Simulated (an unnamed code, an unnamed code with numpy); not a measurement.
# CsLiBr2 (invented, alpha-NaFeO2 type): photoexcited carriers and the lattice, part 2 of 2

Aim: how do the phonons, stress and gap of CsLiBr2 (invented, alpha-NaFeO2 type) respond when electrons are lifted over the gap? The cell was relaxed beforehand at this level; its volume lies 3.3 % under that of the starting entry.

unnamed code; DFT PBEsol, scalar-relativistic, plane waves, PAW.

So far, gap on the ground-state mesh (eV): step 2 (tight relaxation) 3.88; step 3 (self-consistent run, excited electrons 0 e/cell) 3.88. The relaxed cell has a = 4.305, c = 23.147 Å (conventional setting).

**5. Self-consistent run, excited carriers**

File input.yaml:

```yaml
crystal:
  lattice:
    - [2.1523379804, 1.2426527369, 7.7157716421]
    - [-2.1523379804, 1.2426527369, 7.7157716421]
    - [0.0, -2.4853060002, 7.7157715573]
  atoms:
    - { symbol: Li, position: [1.0, 0.0, 0.0] }
    - { symbol: Cs, position: [0.5, 0.5, 0.5] }
    - { symbol: Br, position: [0.2718455759, 0.2718455759, 0.2718455759] }
    - { symbol: Br, position: [0.7281544241, 0.7281544241, 0.7281544241] }
kpoints:
  mp_grid: { grid: [9, 9, 9] }
hamiltonian:
  xc: pbesol
scf:
  occupations: { method: fermi_dirac, width: 0.05, conduction_electrons: 0.04 }
  n_extra_bands: 10
output:
  forces: true
  stress: true
  eigenvalues: true
  populations: true
```

Command:

```bash
dft run input.yaml --threads 4 --pin off --max-ram 8192MiB --backend cpu --events-out ev --progress --plain --runs-dir out
```

Numbers of over 12 decimals in the logs are rounded to 6 here.

Output:

```text
[...]
Crystal: 4 atoms, lattice volume = 123.820 Å³
Basis set: ecut = 420 eV, 2431 PW (Γ), FFT grids on a1−a3, a2−a3, a3, exchange–correlation on 60×60×120 points (8 copies of the dense FFT grid, shifted against one another)
Bands: 24, of which v1, the nominal top of the filled ones, is band 13 counted from 1 (12 counted from 0)
Symmetry: 12 space group operations
[...]
k-point 2: bands = [... 9 lower, 1.7316, 1.7346, 2.2969, 2.3352, 7.4529, 8.0139, 8.9477, 9.6325, ... 7 higher]
  k-point 84: bands = [... 9 lower, 2.0070, 2.1418, 2.2259, 2.2262, 7.2720, 8.0395, 8.2959, 8.9653, ... 7 higher]
--- Löwdin populations: 4 sites ---
  site symbol       q [e]
     0     Li      2.3867
     1     Cs      8.2635
     2     Br      7.5915
     3     Br      7.5915
  spilling = 0.006416 (of n_electrons = 26.000000)
[key lines of the parts left out:]
SCF converged after 8 iterations
Free energy (F): -11267.885591 eV
Fermi energy:    4.661448 (holes 2.530845, electrons 6.792051) eV
P = ⅓ Tr σ = 0.1104 GPa (1.104 kbar)
```

It took 4 s on 4 threads of Intel Xeon Platinum 8488C (Sapphire Rapids), shared host; peak memory 0.59 GiB.

**6. Phonons, excited electrons 0.04 e/cell**

Changes to input.yaml since step 5:

```diff
@@ -18,5 +18,5 @@
 output:
-  forces: true
-  stress: true
   eigenvalues: true
-  populations: true
+phonons:
+  method: fd
+  supercell: [1, 1, 1]
```

Output:

```text
[...]
Crystal: 4 atoms, lattice volume = 123.820 Å³
Basis set: ecut = 420 eV, 2431 PW (Γ), exchange–correlation on 120×120×120 points (8 copies of the dense FFT grid, shifted against one another)
Bands: 24, of which v1, the nominal top of the filled ones, is band 13 counted from 1 (12 counted from 0)
Symmetry: 12 space group operations
k-points: 85 of 729
[...]
k-point 2: bands = [... 9 lower, 1.7316, 1.7345, 2.2969, 2.3352, 7.4529, 8.0140, 8.9477, 9.6325, ... 7 higher]
  k-point 84: bands = [... 9 lower, 2.0070, 2.1418, 2.2259, 2.2262, 7.2721, 8.0395, 8.2959, 8.9653, ... 7 higher]
[...]
ASR residual: 4.414e-4 → 0.000e0 eV/Å²; symmetrization residual: 2.142e-4 eV/Å²
  largest component of a force at the reference: 5.1e-2 eV/Å
  ASR residual per site (eV/Å²): 1.67e-4 2.22e-4 4.41e-4 4.41e-4
[...]
[key lines of the parts left out:]
SCF converged after 10 iterations
Free energy (F): -11267.885591 eV
Fermi energy:    4.661465 (holes 2.530816, electrons 6.792114) eV
```

Wall time 41 s (4 threads); peak memory 1 GiB.

**7. Self-consistent run, excited carriers**

input.yaml, the sections that differ from step 6:

```yaml
scf:
  occupations: { method: fermi_dirac, width: 0.05, conduction_electrons: 0.16 }
  n_extra_bands: 10
output:
  forces: true
  stress: true
  eigenvalues: true
  populations: true
# crystal, kpoints, hamiltonian: as in step 6
# phonons: removed
```

Output:

```text
[...]
Crystal: 4 atoms, lattice volume = 123.820 Å³
Basis set: ecut = 420 eV, 2431 PW (Γ), FFT grids on a1−a3, a2−a3, a3, exchange–correlation on 60×60×120 points (8 copies of the dense FFT grid, shifted against one another)
Bands: 24, of which v1, the nominal top of the filled ones, is band 13 counted from 1 (12 counted from 0)
Symmetry: 12 space group operations
[...]
k-point 2: bands = [... 9 lower, 1.6164, 1.6248, 2.1885, 2.2175, 7.4640, 7.9938, 8.9229, 9.6179, ... 7 higher]
  k-point 84: bands = [... 9 lower, 1.8862, 2.0330, 2.1097, 2.1128, 7.2836, 7.9756, 8.2296, 9.0309, ... 7 higher]
--- Löwdin populations: 4 sites ---
  site symbol       q [e]
     0     Li      2.3898
     1     Cs      8.2920
     2     Br      7.5506
     3     Br      7.5506
  spilling = 0.008345 (of n_electrons = 26.000000)
[key lines of the parts left out:]
SCF converged after 9 iterations
Free energy (F): -11267.346674 eV
Fermi energy:    4.683073 (holes 2.341152, electrons 7.024994) eV
P = ⅓ Tr σ = 0.1975 GPa (1.975 kbar)
```

It took 4.5 s on 4 threads; peak memory 0.58 GiB; 15 s of CPU time.

Forces of up to 0.19 eV/Å remain, so this geometry is not at rest at this level.

**8. Phonons, excited electrons 0.16 e/cell**

Changes to input.yaml since step 7:

```diff
@@ -18,5 +18,5 @@
 output:
-  forces: true
-  stress: true
   eigenvalues: true
-  populations: true
+phonons:
+  method: fd
+  supercell: [1, 1, 1]
```

Output:

```text
[...]
Crystal: 4 atoms, lattice volume = 123.820 Å³
Basis set: ecut = 420 eV, 2431 PW (Γ), exchange–correlation on 120×120×120 points (8 copies of the dense FFT grid, shifted against one another)
Bands: 24, of which v1, the nominal top of the filled ones, is band 13 counted from 1 (12 counted from 0)
Symmetry: 12 space group operations
k-points: 85 of 729
[...]
k-point 2: bands = [... 9 lower, 1.6164, 1.6248, 2.1885, 2.2175, 7.4640, 7.9938, 8.9229, 9.6179, ... 7 higher]
  k-point 84: bands = [... 9 lower, 1.8862, 2.0329, 2.1097, 2.1128, 7.2836, 7.9755, 8.2296, 9.0309, ... 7 higher]
[...]
ASR residual: 4.093e-4 → 0.000e0 eV/Å²; symmetrization residual: 2.194e-4 eV/Å²
  largest component of a force at the reference: 1.9e-1 eV/Å
  ASR residual per site (eV/Å²): 2.83e-4 4.09e-4 5.56e-5 5.56e-5
[...]
[key lines of the parts left out:]
SCF converged after 12 iterations
Free energy (F): -11267.346674 eV
Fermi energy:    4.683036 (holes 2.341136, electrons 7.024936) eV
```

The job ended after 42 s (4 threads; peak memory 1 GiB; 2.5 min of CPU time).

**9. Self-consistent run, excited carriers**

input.yaml, the sections that differ from step 8:

```yaml
scf:
  occupations: { method: fermi_dirac, width: 0.05, conduction_electrons: 0.4 }
  n_extra_bands: 10
output:
  forces: true
  stress: true
  eigenvalues: true
  populations: true
# crystal, kpoints, hamiltonian: as in step 8
# phonons: removed
```

Output:

```text
[...]
Crystal: 4 atoms, lattice volume = 123.820 Å³
Basis set: ecut = 420 eV, 2431 PW (Γ), FFT grids on a1−a3, a2−a3, a3, exchange–correlation on 60×60×120 points (8 copies of the dense FFT grid, shifted against one another)
Bands: 24, of which v1, the nominal top of the filled ones, is band 13 counted from 1 (12 counted from 0)
Symmetry: 12 space group operations
[...]
k-point 2: bands = [... 9 lower, 1.3759, 1.4079, 1.9644, 1.9786, 7.5268, 7.9723, 8.8780, 9.6025, ... 7 higher]
  k-point 84: bands = [... 9 lower, 1.6411, 1.8111, 1.8722, 1.8832, 7.3689, 7.8502, 8.1002, 9.1857, ... 7 higher]
--- Löwdin populations: 4 sites ---
  site symbol       q [e]
     0     Li      2.3957
     1     Cs      8.3195
     2     Br      7.4631
     3     Br      7.4631
  spilling = 0.013794 (of n_electrons = 26.000000)
[key lines of the parts left out:]
SCF converged after 9 iterations
Free energy (F): -11266.150036 eV
Fermi energy:    4.679902 (holes 2.052345, electrons 7.307460) eV
P = ⅓ Tr σ = 0.1838 GPa (1.838 kbar)
```

Wall time 4.4 s (4 threads); peak memory 0.58 GiB; 15 s of CPU time.

**10. Phonons, excited electrons 0.4 e/cell**

Changes to input.yaml since step 9:

```diff
@@ -18,5 +18,5 @@
 output:
-  forces: true
-  stress: true
   eigenvalues: true
-  populations: true
+phonons:
+  method: fd
+  supercell: [1, 1, 1]
```

Output:

```text
[...]
Crystal: 4 atoms, lattice volume = 123.820 Å³
Basis set: ecut = 420 eV, 2431 PW (Γ), exchange–correlation on 120×120×120 points (8 copies of the dense FFT grid, shifted against one another)
Bands: 24, of which v1, the nominal top of the filled ones, is band 13 counted from 1 (12 counted from 0)
Symmetry: 12 space group operations
k-points: 85 of 729
[...]
k-point 2: bands = [... 9 lower, 1.3758, 1.4078, 1.9644, 1.9786, 7.5268, 7.9722, 8.8779, 9.6024, ... 7 higher]
  k-point 84: bands = [... 9 lower, 1.6411, 1.8110, 1.8722, 1.8831, 7.3689, 7.8501, 8.1001, 9.1857, ... 7 higher]
[...]
ASR residual: 4.572e-4 → 0.000e0 eV/Å²; symmetrization residual: 1.795e-4 eV/Å²
  largest component of a force at the reference: 4.1e-1 eV/Å
  ASR residual per site (eV/Å²): 2.17e-4 4.57e-4 9.45e-5 9.45e-5
[...]
[key lines of the parts left out:]
SCF converged after 12 iterations
Free energy (F): -11266.150036 eV
Fermi energy:    4.679869 (holes 2.052309, electrons 7.307429) eV
```

Run time: 40 s. Hardware: 4 threads; peak memory 1 GiB.

**11. The series**

This step: DFT PBEsol, scalar-relativistic, plane waves, PAW (unnamed code with numpy post-processing).

At the cell of the ground state; adiabatic phonons, no LO-TO term. Series, by row:

| x electrons a cell held in the conduction bands (e/cell) | carriers (cm^-3) | pressure change (GPa) | gap between the band sets (eV) | Fermi level - valence top (eV) | largest force component (eV/Å) | highest Γ mode (cm⁻¹) | lowest optical Γ mode (cm⁻¹) | lowest mode off Γ (cm⁻¹) |
| --- | --- | --- | --- | --- | --- | --- | --- | --- |
| 0 | 0 | 0 | 3.876 | - | 6.00e-4 | 241.5 | 65.5 | - |
| 0.04 | 3.23e20 | 0.106 | 3.896 | - | 0.0511 | 230.1 | 65.1 | - |
| 0.16 | 1.29e21 | 0.193 | 3.989 | - | 0.188 | 199.1 | 59.4 | - |
| 0.4 | 3.23e21 | 0.179 | 4.22 | - | 0.4079 | 145.9 | 47.1 | - |

Table of frequency by x electrons a cell held in the conduction bands:

| x electrons a cell held in the conduction bands (e/cell) | highest Γ mode (cm⁻¹) | lowest optical Γ mode (cm⁻¹) |
| --- | --- | --- |
| 0.000 | 242 | 65.5 |
| 0.040 | 230 | 65.1 |
| 0.160 | 199 | 59.4 |
| 0.400 | 146 | 47.1 |

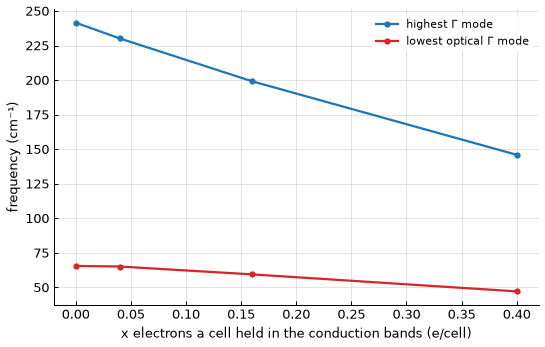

Frequency, plotted against x electrons a cell held in the conduction bands.

**12. Summary of results**

```
x electrons a cell held in the conduction bands (e/cell), first and last : 0 and 0.4
carriers (cm^-3), first and last                                         : 0 and 3.23e21
pressure change (GPa), first and last                                    : 0 and 0.179
gap between the band sets (eV), first and last                           : 3.876 and 4.22
largest force component (eV/Å), first and last                           : 6.00e-4 and 0.4079
highest Γ mode (cm⁻¹), first and last                                    : 241.5 and 145.9
lowest optical Γ mode (cm⁻¹), first and last                             : 65.5 and 47.1
```

In words: With 0.4 excited electrons a cell the highest zone-centre frequency falls by 39.6 %. The highest zone-centre frequency goes from 242 to 146 cm⁻¹ at the last point. At the last point the carriers raise the mean pressure on the clamped cell by 0.2 GPa. Frequencies are ranked by size, not followed by pattern, so where modes cross a single mode can soften far more than these figures show. In the members of the series only the zone centre was solved for the phonons. The ions stay at their ground-state places. The gap column is the Kohn–Sham value and leaves out the change in screened exchange among the carriers. Electrons and holes keep separate Fermi levels, as after a light pulse and before recombination. Spin–orbit coupling is left out, which can shift and split bands of the heavier elements. The structure was built on a prototype and is not known to exist; its stability against other structures was not tested.

[Launcher and loader lines and one remark on files are left out of these logs.]

[Logs are printed without paths, hosts, clocks, repeated set-up lines and the standing remarks that a program may print on its own settings, such as how far it seeks lower states.]

[Hosts, paths, dates, database ids (printed as entryN), source tags and the programs' standing remarks are cut or masked in the printed files.]
